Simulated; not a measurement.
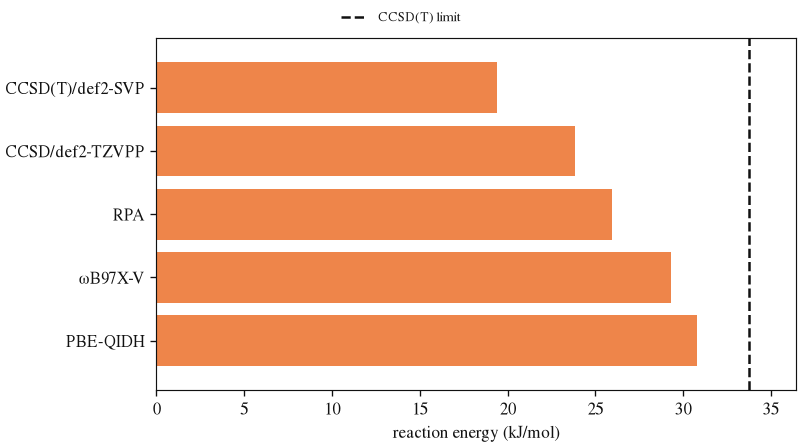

Electronic reaction energy of CH₄F₂GeS (C[S][GeH]([F])[F]) + H₂ ([H][H]) → GeH₂F₂ ([F][GeH2][F]) + CH₄S (CS) (SMILES in brackets) at several levels (functionals in def2-TZVPP unless a basis is named), isolated molecules at PBE0-D4 triple-zeta geometries, minima by their frequencies, no zero-point or thermal terms. The line is frozen-core CCSD(T) at the basis limit (MP2 extrapolated from triple and quadruple zeta, plus CCSD(T) less MP2 in a smaller set). RPA and PBE-QIDH hold a correlation term that converges slowly with the basis, so part of the distance to the limit is basis error. No dispersion term is added to PBE-QIDH. The distance of CCSD(T)/def2-SVP and CCSD/def2-TZVPP to the limit includes basis error.

> What range do the values span, the line included?

From 19.4 kJ/mol (CCSD(T)/def2-SVP) to 33.8 kJ/mol (CCSD(T) limit).

> Give the values.

```tsv
level	kJ/mol	less CCSD(T) limit
CCSD(T)/def2-SVP	19.4	−14.3
CCSD/def2-TZVPP	23.9	−9.9
RPA	25.9	−7.8
ωB97X-V	29.3	−4.4
PBE-QIDH	30.8	−2.9
CCSD(T) limit	33.8	0.0
```

Note: no scalar relativity up to krypton; outer-core shells are correlated without core-valence functions, which makes the correlated values less sure; one conformer of each flexible molecule.
